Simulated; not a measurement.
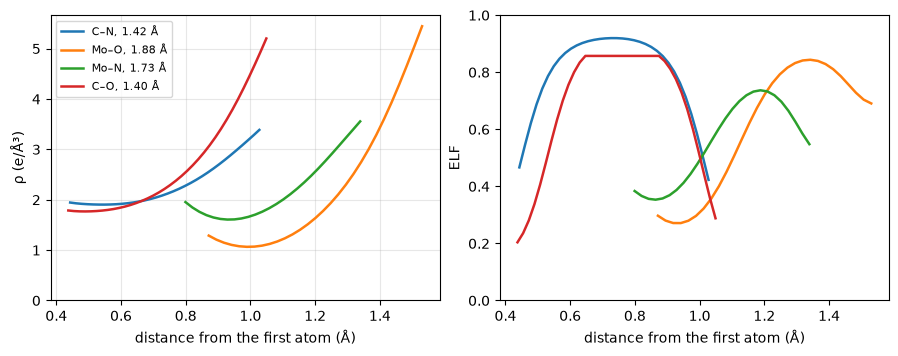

Figure 1: C3H10MoN2O2 (SMILES C[N]=[Mo]([OH])(=[N]C)[O]C). Electron density and ELF along straight lines between neighbouring atoms. The curves leave out the atomic cores.

Geometry: PBE0-D4/def2-TZVP; core potentials replace the inner electrons of Mo.

Computed with an electronic-structure code, RKS PBE0-D4/def2-TZVPP.

```yaml
atoms:
  - { symbol: C, position_ang: [-1.0607, -0.7561, 2.1779] }
  - { symbol: N, position_ang: [-0.0172, -0.5481, 1.2402] }
  - { symbol: Mo, position_ang: [0.8800, 0.2184, -0.0229] }
  - { symbol: O, position_ang: [2.5446, 0.7900, 0.7150] }
  - { symbol: N, position_ang: [0.0049, 1.5970, -0.5878] }
  - { symbol: C, position_ang: [-1.0255, 2.5528, -0.7704] }
  - { symbol: O, position_ang: [1.0629, -1.0012, -1.4465] }
  - { symbol: C, position_ang: [0.7263, -2.3497, -1.6046] }
  - { symbol: H, position_ang: [-1.8657, -0.0217, 2.0629] }
  - { symbol: H, position_ang: [-0.6743, -0.6872, 3.2008] }
  - { symbol: H, position_ang: [-1.4911, -1.7557, 2.0517] }
  - { symbol: H, position_ang: [2.8731, 1.6616, 0.4855] }
  - { symbol: H, position_ang: [-1.8363, 2.4211, -0.0450] }
  - { symbol: H, position_ang: [-1.4498, 2.4757, -1.7778] }
  - { symbol: H, position_ang: [-0.6282, 3.5672, -0.6529] }
  - { symbol: H, position_ang: [-0.1504, -2.4459, -2.2545] }
  - { symbol: H, position_ang: [0.5069, -2.8304, -0.6449] }
  - { symbol: H, position_ang: [1.5628, -2.8761, -2.0751] }
```

> What can be read from the curves?

C–N (1.42 Å): the density is about 2 e/Å³ at the midpoint; the ELF peaks at about 0.90 between the atoms; a shared electron pair.
Mo–O (1.88 Å): ρ is about 1.1 e/Å³ halfway; the ELF peaks at about 0.85 in the valence shell of O, 0.5 Å from its nucleus, and drops to about 0.25 between the two atoms.
Mo–N (1.73 Å): ρ is about 1.7 e/Å³ halfway; the ELF peaks at about 0.75 in the valence shell of N, 0.5 Å from its nucleus, and drops to about 0.35 between the two atoms.
C–O (1.40 Å): ρ is about 2.1 e/Å³ halfway, with its minimum of 1.8 e/Å³ about 0.5 Å from C; the ELF peaks at about 0.85 between the atoms (a shared but strongly polarised pair).

Run time: the PBE0-D4/def2-TZVPP single point behind this (18 atoms in its input) took 4.9 s of wall time on one NVIDIA H100 GPU, with 4 threads of AMD EPYC 7R13. Launch command: `dft run in.yaml --threads 4 --pin off --events-out ev --progress --plain --max-ram 66560MiB --backend cuda --devices 0, --max-vram 37GiB`. The host and GPU were shared with other jobs. The program was a development build.
